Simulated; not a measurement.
**Geometry relaxation, with input and output: BNH5ClO2**

The run: geometry relaxation of BNH5ClO2. Method and program: RHF/6-31G*.

The input holds or restrains some coordinates. It belongs to a series of runs on one base structure; here: pulled along the bonds that form and break, towards end A. Figures and captions count atoms from 1; the log counts them from 0 in places.

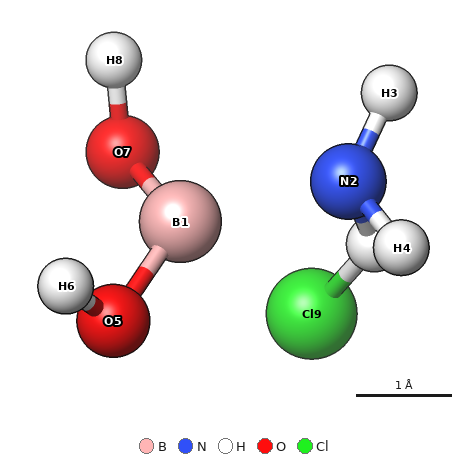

The input geometry (ball-and-stick view, seen at a tilt; atoms are numbered from 1 in the order of the input). Bond lengths as drawn: B–O 1.41 Å, Cl–H 1.40 Å, H–N 1.06 to 1.15 Å and H–O 1.01 Å.

### Input file
```yaml
crystal:
  periodic: [false, false, false]
  atoms:
    - { symbol: B, position_ang: [0.0, 0.0, 0.0] }
    - { symbol: "N", position_ang: [0.0, 0.0, 1.9] }
    - { symbol: H, position_ang: [-0.877, -0.2713, 2.43] }
    - { symbol: H, position_ang: [0.877, 0.2713, 2.43] }
    - { symbol: O, position_ang: [1.2211, 0.0, -0.705] }
    - { symbol: H, position_ang: [1.5209, -0.9519, -0.8599] }
    - { symbol: O, position_ang: [-1.2211, 0.0, -0.705] }
    - { symbol: H, position_ang: [-1.7308, -0.8467, -0.4965] }
    - { symbol: Cl, position_ang: [-0.2702, 2.0319, 0.6811] }
    - { symbol: H, position_ang: [-0.1503, 1.1304, 1.745] }
basis:
  gaussian: { orbitals: "6-31G*" }
hamiltonian:
  xc: hf
relax:
  f_tol: 0.15
  max_steps: 25
  restrain:
    - { distance: [0, 8], at: 3.06, k: 30.0 }
    - { distance: [9, 1], at: 2.26, k: 30.0 }
    - { distance: [0, 1], at: 1.55, k: 30.0 }
    - { distance: [9, 8], at: 1.37, k: 30.0 }
```

Machine: 1 thread of Arm Neoverse V1, 24 GiB of memory available, shared host.

Run as:
```bash
dft run input.yaml --threads 1 --pin off --max-ram 2048MiB --backend cpu --events-out ev --progress --plain --runs-dir out
```

### Log
```
The last accepted step is kept in [file] (removed where the run ends without a failure and the disk answers)
Engine: dft, aarch64-unknown-linux-gnu
Functional definition: HF
  exchange = exact_x
  correlation = 0
954 factors; integrals over basis functions are off by at most 5.1e-4 eV
mean field evaluation 1: about -18804.2884 eV, gradient 4.6e1 eV
mean field evaluation 2: about -18804.3670 eV, gradient 4.6e1 eV
mean field evaluation 4: about -18808.6858 eV, gradient 3.5e0 eV
mean field evaluation 8: about -18808.7276 eV, gradient 1.9e-4 eV
mean field -18808.72758366 eV, -691.2079896859 hartree, gradient 1.7e-5 eV, S^2 0.000000; 0 other end points of the search recorded, 0 dependent functions left out
the calculation of the forces begins
reference -18808.72758366 eV, -691.2079896859 hartree; 25, 25 occupied and 64, 64 virtual orbitals, 954 factors
relax step   1: F+E_penalty+E_count = -18808.72758366 eV  Δ(F+E_penalty+E_count) = +0.000e0 eV  max|allowed force component| = 6.046e0 eV/Å  E_restraint = 32.45488345 eV  max|allowed force component, restraints' pulls added| = 3.386e1 eV/Å  Δτ_max = 0.0000 Å  (33 SCF iters, accepted)
  distance B 0 - Cl 8 = 2.1600 Å
  distance H 9 - N 1 = 1.1508 Å
  distance B 0 - N 1 = 1.9000 Å
  distance H 9 - Cl 8 = 1.3996 Å
these checks for a lower state are left out or cut short: starts, cluster_reference, orbital_swaps, neighbouring_geometries, increment
954 factors; integrals over basis functions are off by at most 7.7e-4 eV
mean field evaluation 16: about -18809.5610 eV, gradient 3.0e-4 eV
mean field -18809.56102730 eV, -691.2386181750 hartree, gradient 3.8e-5 eV, S^2 0.000000; 0 other end points of the search recorded, 0 dependent functions left out
[... from here on the field's lines of each further geometry are left out, up to the last ...]
relax step   2: F+E_penalty+E_count = -18809.56102730 eV  Δ(F+E_penalty+E_count) = -8.334e-1 eV  max|allowed force component| = 3.127e0 eV/Å  E_restraint = 17.37188755 eV  max|allowed force component, restraints' pulls added| = 2.552e1 eV/Å  Δτ_max = 0.1948 Å  (40 SCF iters, accepted)
relax step   3: F+E_penalty+E_count = -18810.35606726 eV  Δ(F+E_penalty+E_count) = -7.950e-1 eV  max|allowed force component| = 2.622e0 eV/Å  E_restraint = 5.46238306 eV  max|allowed force component, restraints' pulls added| = 1.502e1 eV/Å  Δτ_max = 0.1948 Å  (38 SCF iters, accepted)
relax step   4: F+E_penalty+E_count = -18811.41043249 eV  Δ(F+E_penalty+E_count) = -1.054e0 eV  max|allowed force component| = 2.596e0 eV/Å  E_restraint = 0.71421699 eV  max|allowed force component, restraints' pulls added| = 5.815e0 eV/Å  Δτ_max = 0.1947 Å  (32 SCF iters, accepted)
relax step   5: F+E_penalty+E_count = -18812.60539156 eV  Δ(F+E_penalty+E_count) = -1.195e0 eV  max|allowed force component| = 1.467e0 eV/Å  E_restraint = 0.10064850 eV  max|allowed force component, restraints' pulls added| = 1.486e0 eV/Å  Δτ_max = 0.1943 Å  (31 SCF iters, accepted)
relax step   6: F+E_penalty+E_count = -18812.98071295 eV  Δ(F+E_penalty+E_count) = -3.753e-1 eV  max|allowed force component| = 1.500e0 eV/Å  E_restraint = 0.10295511 eV  max|allowed force component, restraints' pulls added| = 1.164e0 eV/Å  Δτ_max = 0.2000 Å  (31 SCF iters, accepted)
relax step   7: F+E_penalty+E_count = -18813.18358293 eV  Δ(F+E_penalty+E_count) = -2.029e-1 eV  max|allowed force component| = 1.848e0 eV/Å  E_restraint = 0.13055148 eV  max|allowed force component, restraints' pulls added| = 1.510e0 eV/Å  Δτ_max = 0.1946 Å  (32 SCF iters, accepted)
relax step   8: F+E_penalty+E_count = -18813.36051988 eV  Δ(F+E_penalty+E_count) = -1.769e-1 eV  max|allowed force component| = 1.828e0 eV/Å  E_restraint = 0.13527423 eV  max|allowed force component, restraints' pulls added| = 1.336e0 eV/Å  Δτ_max = 0.1919 Å  (31 SCF iters, accepted)
relax step   9: F+E_penalty+E_count = -18813.53875493 eV  Δ(F+E_penalty+E_count) = -1.782e-1 eV  max|allowed force component| = 2.416e0 eV/Å  E_restraint = 0.09860731 eV  max|allowed force component, restraints' pulls added| = 7.011e-1 eV/Å  Δτ_max = 0.1989 Å  (32 SCF iters, accepted)
relax step  10: F+E_penalty+E_count = -18813.59209460 eV  Δ(F+E_penalty+E_count) = -5.334e-2 eV  max|allowed force component| = 1.975e0 eV/Å  E_restraint = 0.09423113 eV  max|allowed force component, restraints' pulls added| = 4.384e-1 eV/Å  Δτ_max = 0.1996 Å  (31 SCF iters, accepted)
relax step  11: F+E_penalty+E_count = -18813.50282098 eV  Δ(F+E_penalty+E_count) = +8.927e-2 eV  max|allowed force component| = 1.848e0 eV/Å  E_restraint = 0.04691518 eV  max|allowed force component, restraints' pulls added| = 1.765e0 eV/Å  Δτ_max = 0.1558 Å  (31 SCF iters, rejected (line search))
relax step  12: F+E_penalty+E_count = -18813.62972916 eV  Δ(F+E_penalty+E_count) = -3.763e-2 eV  max|allowed force component| = 1.776e0 eV/Å  E_restraint = 0.09125176 eV  max|allowed force component, restraints' pulls added| = 1.691e-1 eV/Å  Δτ_max = 0.0779 Å  (31 SCF iters, accepted)
the calculation of the forces begins
reference -18813.63643667 eV, -691.3883867067 hartree; 25, 25 occupied and 64, 64 virtual orbitals, 954 factors
relax step  13: F+E_penalty+E_count = -18813.63643667 eV  Δ(F+E_penalty+E_count) = -6.708e-3 eV  max|allowed force component| = 1.785e0 eV/Å  E_restraint = 0.09117571 eV  max|allowed force component, restraints' pulls added| = 9.078e-2 eV/Å  Δτ_max = 0.0999 Å  (32 SCF iters, accepted)
```

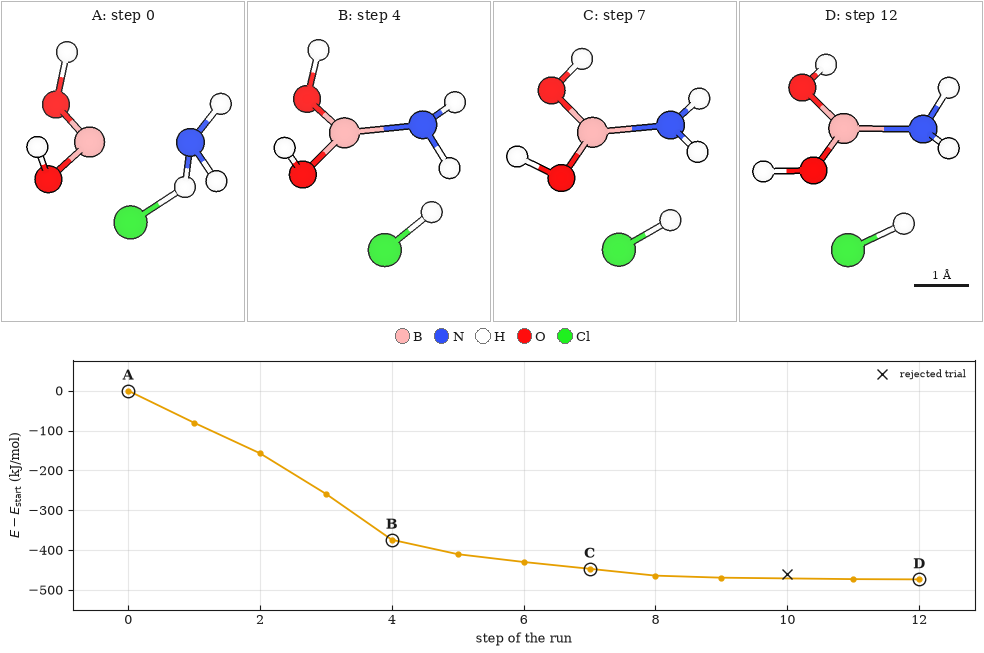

Frames of the restrained relaxation (ball-and-stick view, seen at a tilt) above the curves, on which the letters mark them (the first geometry is step 0 here and step 1 in the log).

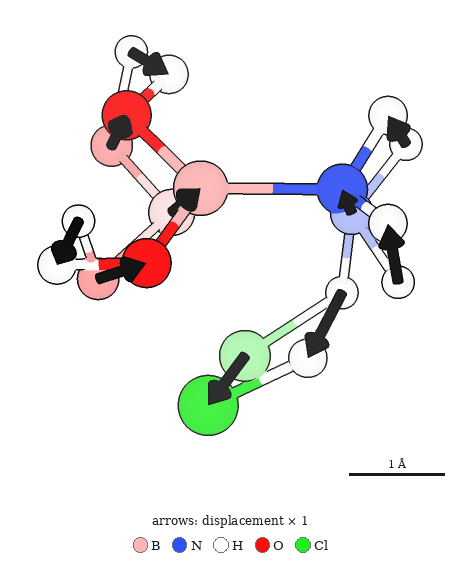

Start (faint) and end (solid) with the displacements as black arrows, at true length (ball-and-stick view, seen at a tilt). The two geometries are laid on each other by the best rigid fit. The largest move after the best rigid fit is that of H10, 0.91 Å. Largest moves by element: H 0.91 Å, Cl 0.77 Å, O 0.65 Å, B 0.50 Å, N 0.28 Å. Among the contacts that change: N2–H10 1.151 → 2.257 Å, B1–N2 1.900 → 1.493 Å, Cl9–H10 1.400 → 1.320 Å, O7–H8 1.010 → 0.945 Å. Bonds break: N2–H10 (1.15 → 2.26 Å). Among the angles that change: H3–N2–H4 120.0° → 111.5°, B1–O7–H8 109.5° → 115.8°, B1–O5–H6 109.5° → 112.2°. Over 12 geometry steps the energy falls by 473.6 kJ/mol. Largest force component: 6 eV/Å at the start, 1.8 eV/Å at the end. The line search rejected the trial step at point 10 (counted from 0) and went back. (Atoms are counted from 1 in the order of the input.)

```
  distance B 0 - Cl 8 = 3.0764 Å
  distance H 9 - N 1 = 2.2566 Å
  distance B 0 - N 1 = 1.4926 Å
  distance H 9 - Cl 8 = 1.3200 Å
954 factors; integrals over basis functions are off by at most 6.8e-4 eV
mean field -18813.63643667 eV, -691.3883867067 hartree, gradient 1.5e-5 eV, S^2 0.000000; 1 other end points of the search recorded, 0 dependent functions left out
the calculation of the forces begins
reference -18813.63643667 eV, -691.3883867067 hartree; 25, 25 occupied and 64, 64 virtual orbitals, 954 factors
Total energy: -18813.63643667 eV, -691.3883867067 hartree
Atom 0 at     0.086426    -0.356900     0.305336 Å, force    -0.201695    -0.458328     1.768474 eV/Å
Atom 1 at    -0.064792    -0.299240     1.789139 Å, force     0.171541     0.066514    -1.784637 eV/Å
Atom 2 at    -0.861544    -0.712763     2.224585 Å, force     0.012639    -0.001312    -0.020994 eV/Å
Atom 3 at     0.765761    -0.457398     2.319554 Å, force     0.003112     0.001467     0.002477 eV/Å
Atom 4 at     1.337574    -0.241589    -0.191209 Å, force     0.042090    -0.037571     0.021608 eV/Å
Atom 5 at     1.343672    -0.182255    -1.135650 Å, force     0.011156     0.011314    -0.043839 eV/Å
Atom 6 at    -0.966495    -0.528627    -0.537569 Å, force     0.023830     0.026768     0.007045 eV/Å
Atom 7 at    -1.823161    -0.477277    -0.142083 Å, force     0.015312    -0.009572     0.017053 eV/Å
Atom 8 at    -0.310177     2.693299     0.363584 Å, force     0.120168    -0.349748     1.214775 eV/Å
Atom 9 at    -0.137666     1.926450     1.424013 Å, force    -0.198153     0.750469    -1.181962 eV/Å
Dipole moment:    -0.269660    -0.443558     0.346096 e Å
```

### Trajectory as extended XYZ (Å, eV, eV/Å), 13 frames, from step=1 to step=13
```
10
Properties=species:S:1:pos:R:3:forces:R:3 step=1 energy=-18808.72758
B     0.0000    0.0000    0.0000    0.0687   3.5132  -0.4056
N     0.0000    0.0000    1.9000   -0.0193  -1.1749   0.6711
H    -0.8770   -0.2713    2.4300    2.5670  -0.0808  -0.5712
H     0.8770    0.2713    2.4300   -1.6244  -2.3361  -0.5519
O     1.2211    0.0000   -0.7050   -0.6073  -3.7458   1.6103
H     1.5209   -0.9519   -0.8599   -0.6677   2.6829   0.2345
O    -1.2211    0.0000   -0.7050   -0.2093  -4.7556   2.2800
H    -1.7308   -0.8467   -0.4965    1.0675   2.3837  -0.8373
Cl   -0.2702    2.0319    0.6811    0.0136   6.0463  -4.0467
H    -0.1503    1.1304    1.7450   -0.5887  -2.5329   1.6167
10
Properties=species:S:1:pos:R:3:forces:R:3 step=2 energy=-18809.56103
B     0.0123   -0.1079    0.0250   -0.3011   2.1474   0.6717
N     0.0237   -0.1384    1.8564    0.1419   0.3701  -0.7109
H    -0.8559   -0.2811    2.4234    2.1595  -0.1773  -1.1558
H     0.8591    0.2411    2.4188   -1.9259  -2.1308  -1.4111
O     1.2147   -0.0254   -0.6873   -1.0546  -2.4594   1.6962
H     1.5216   -0.9406   -0.8619   -0.1537   1.5251   0.0916
O    -1.2108   -0.0324   -0.6825    1.1979  -3.1268   2.2075
H    -1.7309   -0.8394   -0.5017    0.2836   1.3135  -0.3319
Cl   -0.2883    2.2246    0.7038    0.0713   2.5801  -0.0015
H    -0.1759    1.2633    1.7258   -0.4189  -0.0419  -1.0559
10
Properties=species:S:1:pos:R:3:forces:R:3 step=3 energy=-18810.35607
B     0.0251   -0.2375    0.0714   -0.5541   2.6217   1.6906
N     0.0569   -0.3082    1.7850    0.0307   1.0704   0.0919
H    -0.8338   -0.2837    2.3988    2.2783  -0.4048  -2.2629
H     0.8321    0.2177    2.3881   -2.1288  -2.4441  -2.5929
O     1.1979   -0.0470   -0.6633   -1.0147  -1.8562   1.6705
H     1.5243   -0.9295   -0.8620    0.3375   0.6722  -0.1422
O    -1.1861   -0.0593   -0.6528    1.7392  -2.4208   1.9599
H    -1.7333   -0.8289   -0.5021   -0.4033   0.5560  -0.0742
Cl   -0.3068    2.3852    0.7475    0.0536   0.6978   1.2791
H    -0.2067    1.4549    1.7090   -0.3384   1.5077  -1.6197
10
Properties=species:S:1:pos:R:3:forces:R:3 step=4 energy=-18811.41043
B     0.0340   -0.3023    0.1416   -0.5180   2.3630   0.9654
N     0.0808   -0.4385    1.7250   -0.2869   2.2812   0.7551
H    -0.7888   -0.2956    2.3326    1.5797  -0.9003  -2.2804
H     0.7891    0.1595    2.3133   -1.2927  -2.4374  -2.5961
O     1.1820   -0.0774   -0.6220   -0.5614  -1.2408   1.6097
H     1.5321   -0.9291   -0.8617    0.4034   0.2453  -0.2037
O    -1.1505   -0.1033   -0.6171    1.4276  -1.8567   1.7301
H    -1.7464   -0.8287   -0.4918   -0.5829   0.2288   0.0945
Cl   -0.3251    2.5323    0.7808    0.0163   0.3964   0.7849
H    -0.2376    1.6469    1.7190   -0.1851   0.9204  -0.8596
10
Properties=species:S:1:pos:R:3:forces:R:3 step=5 energy=-18812.60539
B     0.0366   -0.2374    0.1786   -0.4098  -0.3326   0.0828
N     0.0611   -0.4456    1.6645    0.0953   1.4671  -0.5425
H    -0.7960   -0.3645    2.2141    0.6979  -0.2679  -0.7829
H     0.8271    0.0095    2.1958   -0.8721  -1.2178  -1.0570
O     1.2174   -0.1066   -0.5412   -0.2293  -0.1474   1.0309
H     1.5470   -0.9496   -0.8322   -0.0322   0.2448  -0.0572
O    -1.1311   -0.1935   -0.5977    0.8324  -0.9685   1.1061
H    -1.7810   -0.8590   -0.3954    0.0085   0.4795   0.2159
Cl   -0.3404    2.7171    0.8057    0.0341  -0.3592   1.0239
H    -0.2711    1.7934    1.7276   -0.1248   1.1020  -1.0200
10
Properties=species:S:1:pos:R:3:forces:R:3 step=6 energy=-18812.98071
B     0.0676   -0.2627    0.1291   -0.3799  -0.1978   0.9851
N     0.0129   -0.3771    1.6161    0.0886   0.4636  -1.5002
H    -0.8441   -0.3204    2.1351    0.2001  -0.1433  -0.2520
H     0.7971   -0.0447    2.1563   -0.2501  -0.5427  -0.3904
O     1.2939   -0.1148   -0.4860   -0.3121  -0.4706   0.5648
H     1.5196   -0.9286   -0.9271    0.0044   0.4298  -0.2175
O    -1.0633   -0.3635   -0.6669    0.5732  -0.7444   1.1637
H    -1.7816   -0.7927   -0.2067    0.1628   0.4451  -0.2849
Cl   -0.3330    2.7018    0.8279   -0.0445  -0.3589   1.2324
H    -0.2995    1.8666    1.8419   -0.0425   1.1192  -1.3009
10
Properties=species:S:1:pos:R:3:forces:R:3 step=7 energy=-18813.18358
B     0.0782   -0.2271    0.1610    0.1939  -1.3666   1.1626
N    -0.0303   -0.3642    1.6283    0.9543   0.7190  -1.8477
H    -0.8786   -0.3614    2.1277   -0.4341  -0.1098   0.4359
H     0.7998   -0.2377    2.1812   -0.4709  -0.1996  -0.1427
O     1.3388   -0.0975   -0.3698   -0.2696  -1.3965  -0.7921
H     1.4516   -0.8065   -1.0364   -0.0972   1.5096   0.7894
O    -0.9975   -0.4873   -0.6543   -0.2587   0.1302   1.3280
H    -1.7520   -0.6851   -0.0898    0.4384   0.1089  -0.8907
Cl   -0.3456    2.7440    0.7403   -0.0605  -0.3689   1.1001
H    -0.2946    1.8864    1.7316    0.0044   0.9737  -1.1430
10
Properties=species:S:1:pos:R:3:forces:R:3 step=8 energy=-18813.36052
B     0.0895   -0.2779    0.2151   -0.1000  -0.6751   1.1125
N    -0.0523   -0.3797    1.6781    1.4356   0.5768  -1.8280
H    -0.9048   -0.4006    2.1661   -0.4831  -0.1433   0.4495
H     0.7859   -0.3643    2.2390   -0.6772  -0.1104  -0.1824
O     1.3511   -0.1010   -0.2951   -0.4706  -1.3360  -0.9424
H     1.4311   -0.6309   -1.1110   -0.0321   1.1709   1.0117
O    -0.9893   -0.4643   -0.6190    0.1649  -0.0575   0.9930
H    -1.7611   -0.6599   -0.0907    0.2253   0.0689  -0.5989
Cl   -0.3942    2.7441    0.6185    0.1678  -0.5954   1.3813
H    -0.1863    1.8982    1.6187   -0.2307   1.1011  -1.3963
10
Properties=species:S:1:pos:R:3:forces:R:3 step=9 energy=-18813.53876
B     0.0460   -0.3140    0.2455    0.6569  -0.3761   2.4163
N    -0.0250   -0.2808    1.7345   -0.5317   0.1412  -1.6262
H    -0.8496   -0.5707    2.2117    0.0205  -0.0351   0.1347
H     0.8085   -0.4388    2.2641   -0.1263  -0.0587  -0.2405
O     1.3142   -0.2004   -0.2035    0.3918  -0.2792  -0.6721
H     1.4444   -0.4325   -1.1153   -0.1884   0.2925   0.1323
O    -1.0036   -0.4691   -0.5875   -0.3694  -0.2246  -0.0530
H    -1.8446   -0.6260   -0.1779    0.2065   0.1224  -0.0633
Cl   -0.3545    2.7311    0.4957    0.1132  -0.2955   1.2145
H    -0.1661    1.9649    1.5524   -0.1730   0.7131  -1.2428
10
Properties=species:S:1:pos:R:3:forces:R:3 step=10 energy=-18813.59209
B     0.0635   -0.2879    0.2954    0.1687  -1.1275   1.9746
N    -0.0547   -0.3244    1.7813    0.0461   0.4065  -1.7414
H    -0.8835   -0.6450    2.2340    0.0425  -0.0003  -0.0417
H     0.7703   -0.5313    2.3062   -0.0922   0.0564  -0.1088
O     1.3219   -0.1621   -0.1843    0.1289  -0.0397  -0.2959
H     1.3948   -0.2675   -1.1262   -0.1554   0.1775   0.2304
O    -0.9865   -0.4753   -0.5388   -0.2114   0.0620  -0.1000
H    -1.8283   -0.6076   -0.1260    0.1353   0.0697  -0.0341
Cl   -0.3217    2.7677    0.4036    0.1801  -0.5592   1.1652
H    -0.1062    1.8971    1.3744   -0.2428   0.9545  -1.0482
10
Properties=species:S:1:pos:R:3:forces:R:3 step=11 energy=-18813.50282 accepted=F
B     0.0946   -0.3885    0.2920   -0.4107   0.2360   1.8480
N    -0.0825   -0.2817    1.7790    0.3841  -0.3106  -1.6580
H    -0.9163   -0.6135    2.2265    0.2025   0.0065  -0.2319
H     0.7252   -0.4947    2.3280   -0.0323   0.0513  -0.0014
O     1.3413   -0.2233   -0.2090    0.0886  -0.0311  -1.5237
H     1.3531   -0.1291   -1.1845   -0.1266  -0.2196   1.7650
O    -0.9614   -0.5470   -0.5437   -0.5539  -0.2192   0.0764
H    -1.8204   -0.5751   -0.1278    0.5564   0.0470  -0.2304
Cl   -0.3393    2.6539    0.3734    0.4388  -0.5060   1.7897
H    -0.0247    1.9628    1.4857   -0.5469   0.9456  -1.8336
10
Properties=species:S:1:pos:R:3:forces:R:3 step=12 energy=-18813.62973
B     0.0747   -0.3320    0.2996    0.0640  -0.6004   1.7369
N    -0.0672   -0.3010    1.7839    0.1232   0.1524  -1.7755
H    -0.8791   -0.6787    2.2232    0.0151  -0.0058  -0.0225
H     0.7581   -0.4800    2.3154    0.0050   0.0103  -0.0205
O     1.3304   -0.2086   -0.1940   -0.0589  -0.0401  -0.1103
H     1.3581   -0.2009   -1.1432   -0.0589   0.0485   0.1691
O    -0.9760   -0.5089   -0.5413   -0.0571  -0.0108  -0.0097
H    -1.8247   -0.5765   -0.1301    0.0388   0.0468  -0.0149
Cl   -0.2847    2.7241    0.3826    0.1199  -0.4280   1.2431
H    -0.1199    1.9262    1.4237   -0.1912   0.8271  -1.1956
10
Properties=species:S:1:pos:R:3:forces:R:3 step=13 energy=-18813.63644
B     0.0864   -0.3569    0.3053   -0.2017  -0.4583   1.7685
N    -0.0648   -0.2992    1.7891    0.1715   0.0665  -1.7846
H    -0.8615   -0.7128    2.2246    0.0126  -0.0013  -0.0210
H     0.7658   -0.4574    2.3196    0.0031   0.0015   0.0025
O     1.3376   -0.2416   -0.1912    0.0421  -0.0376   0.0216
H     1.3437   -0.1823   -1.1357    0.0112   0.0113  -0.0438
O    -0.9665   -0.5286   -0.5376    0.0238   0.0268   0.0070
H    -1.8232   -0.4773   -0.1421    0.0153  -0.0096   0.0171
Cl   -0.3102    2.6933    0.3636    0.1202  -0.3497   1.2148
H    -0.1377    1.9264    1.4240   -0.1982   0.7505  -1.1820
```

### Key numbers

| quantity | value |
| --- | --- |
| outcome | converged under the restraints of the input |
| total energy | −18813.6364 eV |
| mean-field energy | −18813.6364 eV |
| largest force (length of the vector) at the end, held atoms and coordinates included | 1.838 eV/Å |
| wall time | 33 s |
| peak memory | 0.16 GiB |
